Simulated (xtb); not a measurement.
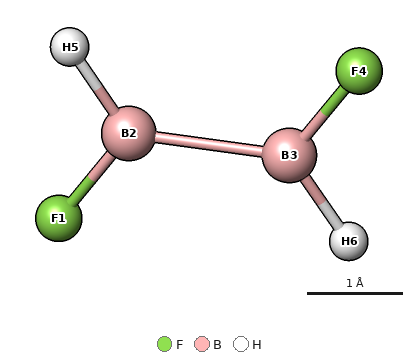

Figure 1. The structure as given in the input (ball-and-stick view, seen at a tilt; atoms are numbered from 1 in the order of the input).

**B₂H₂F₂: geometry relaxation (part 1 of 5)**

The run: geometry relaxation of B₂H₂F₂, SMILES FBBF. Method and program: GFN2-xTB (xtb 6.7.1 later snapshot).

The geometry comes from this level: GFN2-xTB.

## Output
```
* xtb version 6.7.1
   ID    Z sym.   atoms
    1    9 F      1, 4
    2    5 B      2, 3
    3    1 H      5, 6

           -------------------------------------------------
          |                Calculation Setup                |
           -------------------------------------------------

          program call               : xtb start.xyz --ohess vtight
          coordinate file            : start.xyz
          omp threads                :                     1

           -------------------------------------------------
          |                 G F N 2 - x T B                 |
           -------------------------------------------------

      * Hamiltonian:
        H0-scaling (s, p, d)           1.850000    2.230000    2.230000
        zeta-weighting                 0.500000
      * Dispersion:
        s8                             2.700000
        a1                             0.520000
        a2                             5.000000
        s9                             5.000000
      * Repulsion:
        kExp                           1.500000    1.000000
        rExp                           1.000000
      * Coulomb:
        alpha                          2.000000
        third order                    shell-resolved
        anisotropic                    true
        a3                             3.000000
        a5                             4.000000
        cn-shift                       1.200000
        cn-exp                         4.000000
        max-rad                        5.000000

          ...................................................
          :                      SETUP                      :
          :.................................................:
          :  # basis functions                  18          :
          :  # atomic orbitals                  18          :
          :  # shells                           10          :
          :  # electrons                        22          :
          :  max. iterations                   250          :
          :  Hamiltonian                  GFN2-xTB          :
          :  restarted?                      false          :
          :  GBSA solvation                  false          :
          :  PC potential                    false          :
          :  electronic temp.          300.0000000     K    :
          :  accuracy                    1.0000000          :
          :  -> integral cutoff          0.2500000E+02      :
          :  -> integral neglect         0.1000000E-07      :
          :  -> SCF convergence          0.1000000E-05 Eh   :
          :  -> wf. convergence          0.1000000E-03 e    :
          :  Broyden damping             0.4000000          :
          :  net charge                          0          :
          :  unpaired electrons                  0          :
          ...................................................

 iter      E             dE          RMSdq      gap      omega  full diag
   1    -12.9804389 -0.129804E+02  0.134E+01    2.44       0.0  T
   2    -13.0573852 -0.769463E-01  0.818E+00    2.11       1.0  T
   3    -13.0656339 -0.824866E-02  0.212E+00    2.38       1.0  T
   4    -13.0691222 -0.348831E-02  0.858E-01    2.31       1.0  T
   5    -13.0691720 -0.498194E-04  0.444E-01    2.39       1.0  T
   6    -13.0696190 -0.446967E-03  0.214E-01    2.34       1.0  T
   7    -13.0697355 -0.116518E-03  0.190E-02    2.36       2.1  T
   8    -13.0697360 -0.521809E-06  0.147E-02    2.36       2.8  T
   9    -13.0697365 -0.506973E-06  0.204E-03    2.36      20.0  T
  10    -13.0697365 -0.960772E-08  0.199E-04    2.36     205.5  T
  11    -13.0697365 -0.492761E-11  0.124E-04    2.36     328.1  T

   *** convergence criteria satisfied after 11 iterations ***

         #    Occupation            Energy/Eh            Energy/eV
      -------------------------------------------------------------
         1        2.0000           -0.8212233             -22.3466
       ...           ...                  ...                  ...
         5        2.0000           -0.5361141             -14.5884
         6        2.0000           -0.5356000             -14.5744
         7        2.0000           -0.5313962             -14.4600
         8        2.0000           -0.5266652             -14.3313
         9        2.0000           -0.4966637             -13.5149
        10        2.0000           -0.4736540             -12.8888
        11        2.0000           -0.4055320             -11.0351 (HOMO)
        12                         -0.3188958              -8.6776 (LUMO)
        13                         -0.1955228              -5.3204
        14                          0.1762810               4.7968
        15                          0.2845165               7.7421
        16                          0.3822071              10.4004
       ...                                ...                  ...
        18                          0.5256537              14.3038
      -------------------------------------------------------------
                  HL-Gap            0.0866362 Eh            2.3575 eV
             Fermi-level           -0.3622139 Eh           -9.8563 eV

 SCC (total)                   0 d,  0 h,  0 min,  0.002 sec
 SCC setup                      ...        0 min,  0.000 sec (  2.655%)
 Dispersion                     ...        0 min,  0.000 sec (  1.604%)
 classical contributions        ...        0 min,  0.000 sec (  0.240%)
 integral evaluation            ...        0 min,  0.000 sec ( 10.817%)
 iterations                     ...        0 min,  0.001 sec ( 59.961%)
 molecular gradient             ...        0 min,  0.000 sec ( 19.896%)
 printout                       ...        0 min,  0.000 sec (  4.279%)

         :::::::::::::::::::::::::::::::::::::::::::::::::::::
         ::                     SUMMARY                     ::
         :::::::::::::::::::::::::::::::::::::::::::::::::::::
         :: total energy             -13.011717304102 Eh    ::
         :: gradient norm              0.000273007193 Eh/a0 ::
         :: HOMO-LUMO gap              2.357491043494 eV    ::
         ::.................................................::
         :: SCC energy               -13.069736327134 Eh    ::
         :: -> isotropic ES            0.052707948848 Eh    ::
         :: -> anisotropic ES          0.002190315626 Eh    ::
         :: -> anisotropic XC         -0.006430653134 Eh    ::
         :: -> dispersion             -0.001638566345 Eh    ::
         :: repulsion energy           0.058019023033 Eh    ::
         :: add. restraining           0.000000000000 Eh    ::
         :: total charge              -0.000000000000 e     ::
         :::::::::::::::::::::::::::::::::::::::::::::::::::::

      -----------------------------------------------------------
     |                   =====================                   |
     |                        A N C O P T                        |
     |                   =====================                   |
     |               Approximate Normal Coordinate               |
     |                Rational Function Optimizer                |
      -----------------------------------------------------------

          ...................................................
          :                      SETUP                      :
          :.................................................:
          :   optimization level         verytight          :
          :   max. optcycles                   200          :
          :   ANC micro-cycles                  20          :
          :   degrees of freedom                12          :
          :.................................................:
          :   RF solver                   davidson          :
          :   write xtbopt.log                true          :
          :   linear?                        false          :
          :   energy convergence         0.1000000E-06 Eh   :
          :   grad. convergence          0.2000000E-03 Eh/α :
          :   maximum RF displ.          1.0000000          :
          :   Hlow (freq-cutoff)         0.1000000E-01      :
          :   Hmax (freq-cutoff)         5.0000000          :
          :   S6 in model hess.         20.0000000          :
          ...................................................

generating ANC from exact Hessian ...
Using Lindh-Hessian (1995)
 Shifting diagonal of input Hessian by    4.9227413005974319E-003
 Lowest  eigenvalues of input Hessian
    0.000000    0.000000    0.000000    0.000000    0.000000    0.000000
    0.010000    0.016971    0.025827    0.027240    0.065118    0.070540
    0.148222    0.248258    0.645165    0.886851    1.479408    1.579764
 Highest eigenvalues
    0.148222    0.248258    0.645165    0.886851    1.479408    1.579764

........................................................................
.............................. CYCLE    1 ..............................
........................................................................

 iter      E             dE          RMSdq      gap      omega  full diag
   1    -13.0697365 -0.130697E+02  0.386E-06    2.36       0.0  T
   2    -13.0697365 -0.781597E-13  0.134E-06    2.36   30403.7  T
   3    -13.0697365  0.355271E-14  0.573E-07    2.36   71226.6  T
     SCC iter.                  ...        0 min,  0.001 sec
     gradient                   ...        0 min,  0.001 sec
 * total energy  :   -13.0117173 Eh     change       -0.4392930E-10 Eh
   gradient norm :     0.0002725 Eh/α   predicted     0.0000000E+00 (-100.00%)
   displ. norm   :     0.0065366 α      lambda       -0.5178002E-06
   maximum displ.:     0.0039750 α      in ANC's #2, #4, #1, ...

........................................................................
.............................. CYCLE    2 ..............................
........................................................................

 iter      E             dE          RMSdq      gap      omega  full diag
   1    -13.0697184 -0.130697E+02  0.243E-02    2.36       0.0  T
   2    -13.0697184 -0.925156E-08  0.150E-02    2.36       2.7  T
   3    -13.0697184  0.412374E-09  0.120E-03    2.36      34.0  T
   4    -13.0697184 -0.388561E-08  0.592E-04    2.36      68.9  T
   5    -13.0697184 -0.866685E-10  0.226E-04    2.36     180.2  T
     SCC iter.                  ...        0 min,  0.000 sec
     gradient                   ...        0 min,  0.000 sec
 * total energy  :   -13.0117170 Eh     change        0.3539034E-06 Eh
   gradient norm :     0.0004365 Eh/α   predicted    -0.2608275E-06 (-173.70%)
   displ. norm   :     0.0090891 α      lambda       -0.1263600E-05
   maximum displ.:     0.0063806 α      in ANC's #1, #2, #4, ...

........................................................................
.............................. CYCLE    3 ..............................
........................................................................

 iter      E             dE          RMSdq      gap      omega  full diag
   1    -13.0696964 -0.130697E+02  0.318E-02    2.36       0.0  T
   2    -13.0696964 -0.125368E-07  0.194E-02    2.36       2.1  T
   3    -13.0696964  0.331022E-09  0.123E-03    2.36      33.3  T
   4    -13.0696964 -0.479543E-08  0.616E-04    2.36      66.3  T
   5    -13.0696964 -0.214632E-09  0.244E-04    2.36     167.3  T
     SCC iter.                  ...        0 min,  0.000 sec
     gradient                   ...        0 min,  0.000 sec
 * total energy  :   -13.0117177 Eh     change       -0.7004652E-06 Eh
   gradient norm :     0.0003562 Eh/α   predicted    -0.6315655E-06 (  -9.84%)
   displ. norm   :     0.0102332 α      lambda       -0.9963512E-06
   maximum displ.:     0.0097113 α      in ANC's #1, #6, #7, ...

........................................................................
.............................. CYCLE    4 ..............................
........................................................................

 iter      E             dE          RMSdq      gap      omega  full diag
   1    -13.0696996 -0.130697E+02  0.660E-02    2.36       0.0  T
   2    -13.0696996 -0.147965E-07  0.412E-02    2.36       1.0  T
   3    -13.0696996 -0.486019E-08  0.122E-03    2.36      33.4  T
   4    -13.0696996 -0.236948E-08  0.696E-04    2.36      58.7  T
   5    -13.0696996 -0.337263E-09  0.206E-04    2.36     198.2  T
     SCC iter.                  ...        0 min,  0.000 sec
     gradient                   ...        0 min,  0.000 sec
 * total energy  :   -13.0117184 Eh     change       -0.7756963E-06 Eh
   gradient norm :     0.0002379 Eh/α   predicted    -0.4986045E-06 ( -35.72%)
   displ. norm   :     0.0165456 α      lambda       -0.1033133E-05
   maximum displ.:     0.0125225 α      in ANC's #1, #2, #6, ...

........................................................................
.............................. CYCLE    5 ..............................
........................................................................

 iter      E             dE          RMSdq      gap      omega  full diag
   1    -13.0697001 -0.130697E+02  0.548E-02    2.36       0.0  T
   2    -13.0697001 -0.665282E-08  0.332E-02    2.36       1.2  T
   3    -13.0697001 -0.278519E-08  0.839E-04    2.36      48.6  T
   4    -13.0697001 -0.100666E-08  0.531E-04    2.36      76.9  T
     SCC iter.                  ...        0 min,  0.000 sec
     gradient                   ...        0 min,  0.000 sec
 * total energy  :   -13.0117199 Eh     change       -0.1495771E-05 Eh
   gradient norm :     0.0002673 Eh/α   predicted    -0.5178154E-06 ( -65.38%)
   displ. norm   :     1.1317490 α      lambda       -0.6861537E-04
   maximum displ.:     0.8871995 α      in ANC's #1, #2, #6, ...

........................................................................
.............................. CYCLE    6 ..............................
........................................................................

 iter      E             dE          RMSdq      gap      omega  full diag
   1    -13.0498975 -0.130499E+02  0.376E+00    2.46       0.0  T
   2    -13.0503531 -0.455571E-03  0.229E+00    2.43       1.0  T
   3    -13.0502102  0.142873E-03  0.207E-01    2.48       1.0  T
   4    -13.0504175 -0.207253E-03  0.477E-02    2.45       1.0  T
   5    -13.0504182 -0.708496E-06  0.169E-02    2.45       2.4  T
   6    -13.0504192 -0.977342E-06  0.821E-03    2.45       5.0  T
   7    -13.0504192 -0.482421E-07  0.163E-03    2.45      25.0  T
   8    -13.0504192 -0.140632E-08  0.622E-04    2.45      65.6  T
   9    -13.0504192 -0.271534E-10  0.260E-04    2.45     157.3  T
     SCC iter.                  ...        0 min,  0.001 sec
     gradient                   ...        0 min,  0.000 sec
 * total energy  :   -13.0075752 Eh     change        0.4144723E-02 Eh
   gradient norm :     0.0642503 Eh/α   predicted    -0.5382212E-04 (-101.30%)
   displ. norm   :     0.4351645 α      lambda       -0.7949105E-02
   maximum displ.:     0.3104385 α      in ANC's #1, #2, #6, ...

........................................................................
.............................. CYCLE    7 ..............................
........................................................................

 iter      E             dE          RMSdq      gap      omega  full diag
   1    -13.0654250 -0.130654E+02  0.136E+00    2.41       0.0  T
   2    -13.0656719 -0.246973E-03  0.822E-01    2.44       1.0  T
   3    -13.0656381  0.338238E-04  0.161E-01    2.41       1.0  T
   4    -13.0656990 -0.609092E-04  0.312E-02    2.43       1.3  T
   5    -13.0656996 -0.586950E-06  0.555E-03    2.43       7.4  T
   6    -13.0656997 -0.533181E-07  0.348E-03    2.43      11.7  T
   7    -13.0656997 -0.120064E-07  0.690E-04    2.43      59.1  T
   8    -13.0656997 -0.506285E-09  0.205E-04    2.43     199.5  T
     SCC iter.                  ...        0 min,  0.001 sec
     gradient                   ...        0 min,  0.000 sec
 * total energy  :   -13.0117276 Eh     change       -0.4152443E-02 Eh
   gradient norm :     0.0177426 Eh/α   predicted    -0.4727206E-02 (  13.84%)
   displ. norm   :     0.0328655 α      lambda       -0.3913742E-03
   maximum displ.:     0.0197041 α      in ANC's #8, #2, #7, ...
```

Timing: the xtb run behind this (6 atoms in its input) took 0.11 s on one thread of Arm Neoverse V1. Launch command: `xtb start.xyz --ohess vtight > run.log 2> xtb.err`. The host was shared, so the time is rough.
